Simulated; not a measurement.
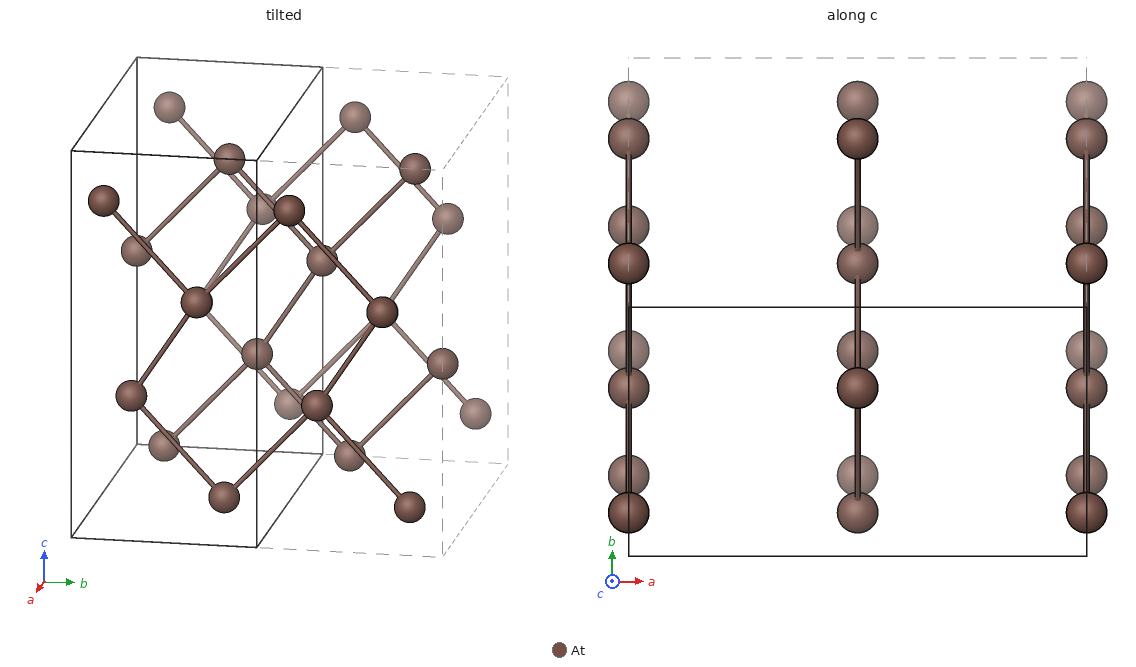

Crystal structure, ball-and-stick style, seen slightly off an axis and along the c axis. A block of 1×2×1 cells is shown, with one conventional unit cell in solid outline. Cell: a = 8.744 Å, b = 4.759 Å, c = 10.130 Å, α = 90.00°, β = 90.00°, γ = 90.00°.

The element is astatine. Space group Cmce (No. 64), lattice base-centred orthorhombic. The cell holds eight atoms. The numbers of neighbours within bonding distance are At 3.

Origin of the cell: a structure type known for this element. Earlier steps of the study may have refined or changed the cell and positions. It was set up as input for a calculation with the program.

Timing: the PBE fixed-volume relaxation with spin-orbit coupling behind this (4 atoms in its input) was stopped at its time limit after 9.7 min of wall time on 8 threads (processor not recorded). The program was a development build.
